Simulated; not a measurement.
**CH$_{5}$NSZn (SMILES C[S][Zn][NH2]): density, localisation and related maps**

The calculation's input:

```
crystal:
  periodic: [false, false, false]
  atoms:
    - {symbol: C, position_ang: [1.678534, 1.487530, -1.020535]}
    - {symbol: N, position_ang: [-2.641060, 0.269294, 0.639532]}
    - {symbol: S, position_ang: [0.130312, 1.404562, -2.021381]}
    - {symbol: Zn, position_ang: [-1.307056, 0.784420, -0.499347]}
    - {symbol: H, position_ang: [1.949235, 0.510226, -0.595941]}
    - {symbol: H, position_ang: [1.610186, 2.231503, -0.214000]}
    - {symbol: H, position_ang: [2.479993, 1.797607, -1.706194]}
    - {symbol: H, position_ang: [-2.874607, 0.911597, 1.396191]}
    - {symbol: H, position_ang: [-2.564439, -0.661893, 1.047832]}
basis:
  gaussian:
    orbitals: def2-TZVPD
hamiltonian:
  xc: pbe0
output: {forces: true, orbitals: {seedname: orbitals}}
```

Launched as:

```sh
dft run input.yaml --threads 2 --pin off --max-ram 4350MiB --events-out events.jsonl --progress --plain --runs-dir runs
```

Geometry: B3LYP-D3(BJ)/def2-SVP.

All numbers below come from isolated molecule in a Gaussian basis; Kohn-Sham density functional theory, functional PBE0.

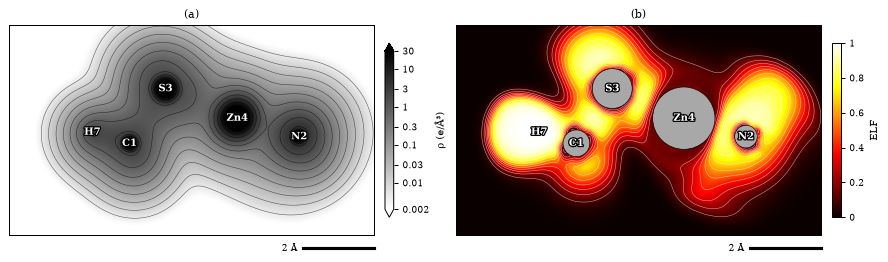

Figure 1. (a) total electron density; (b) electron localisation function on the plane of atoms S3, C1 and H7. Grey discs cover the atomic cores in the ELF map.

Q: Describe what can be read from this map.

A: The section cuts through C, N, S, Zn and H sites.
Zn–N (1.83 Å): ρ at the midpoint is about 0.9 e/Å³; the ELF peaks at about 0.85 in the valence shell of N, 0.6 Å from its nucleus, and is about 0.30 at the midpoint.
C–S (1.85 Å): ρ is about 1.1 e/Å³ halfway; the ELF peaks at about 0.90 between the atoms: localised, covalent bonding.
Zn–S (2.18 Å): the density is about 0.68 e/Å³ at the midpoint; the ELF peaks at about 0.85 in the valence shell of S, 0.9 Å from its nucleus, and is about 0.65 at the midpoint.
C–H (1.10 Å): ρ is about 2 e/Å³ halfway; the ELF climbs to about 1 towards the hydrogen, as it does in any bond to H; an ordinary covalent bond to hydrogen.
The ELF also peaks beside N2 and S3, away from the bonds: lone-pair regions.

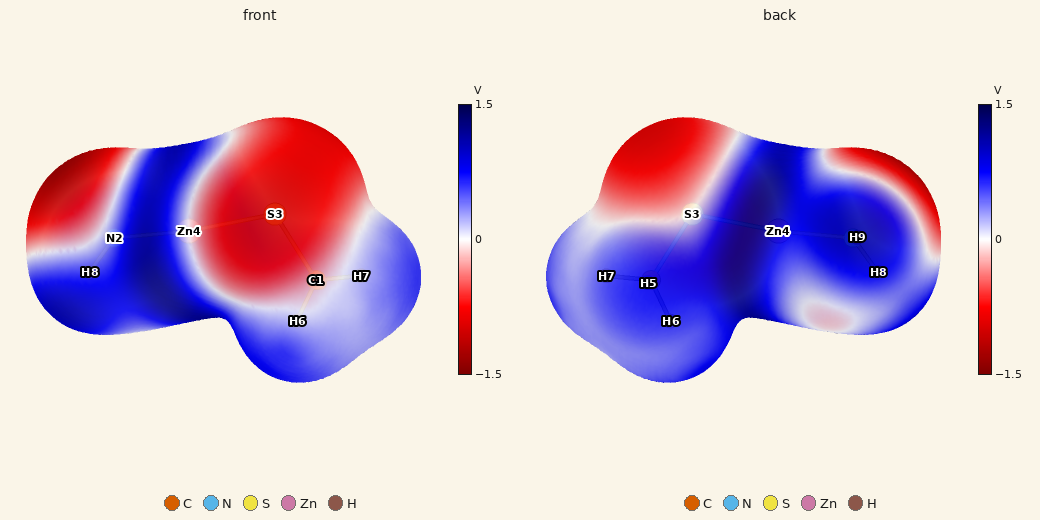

Figure 2. The molecular electrostatic potential painted on the density surface at 0.001 e/bohr³, seen from the front and from behind; red is negative and blue positive.

Q: Where is the surface potential most negative and most positive?

A: The most negative region (about −1.3 V) lies over N2, the most positive (about +1.2 V) over Zn4. N2 is a likely acceptor of a hydrogen bond.

Q: What dipole moment does the calculation give?

A: Its dipole moment is 2.42 D.

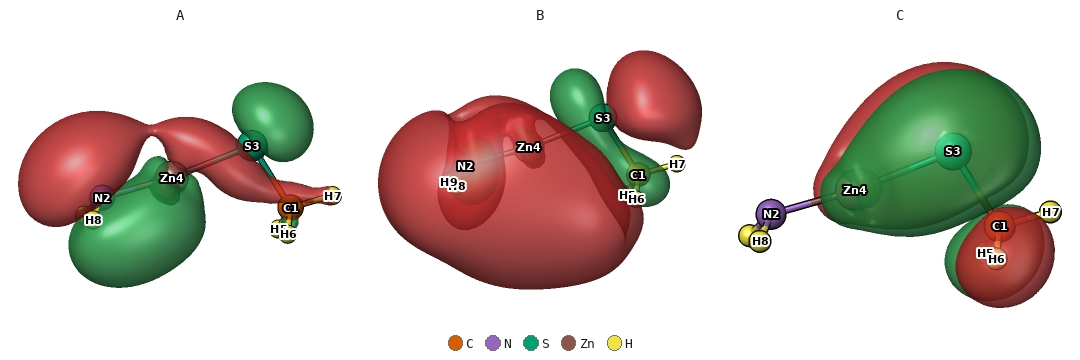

Figure 3. Three frontier orbitals at ±0.04 Å⁻³ᐟ² (green and red are the two phases), in no order.

Q: Which picture is the HOMO−1, the HOMO and the LUMO?

A: A is the HOMO−1 (−7.07 eV). By Hirshfeld shares it lies mainly on N2 (about 70 %), Zn4 (about 10 %) and S3 (about 5 %); largely a lone pair of N2. C is the HOMO (−6.69 eV). Its weight (Hirshfeld) is mainly on S3 (about 80 %), Zn4 (about 10 %) and C1 (about 5 %); largely a lone pair of S3. B is the LUMO (−0.85 eV). Its weight (Hirshfeld) is mainly on Zn4 (about 45 %), S3 (about 15 %), N2 (about 10 %), H8 (about 5 %) and H9 (about 5 %).

Q: What is the HOMO–LUMO gap?

A: 5.84 eV between the orbital energies.

Time and hardware: the run behind this (9 atoms in its input) needed 6.6 s of wall time on 2 threads of Arm Neoverse V2. The host was shared with other jobs. The program was a development build.
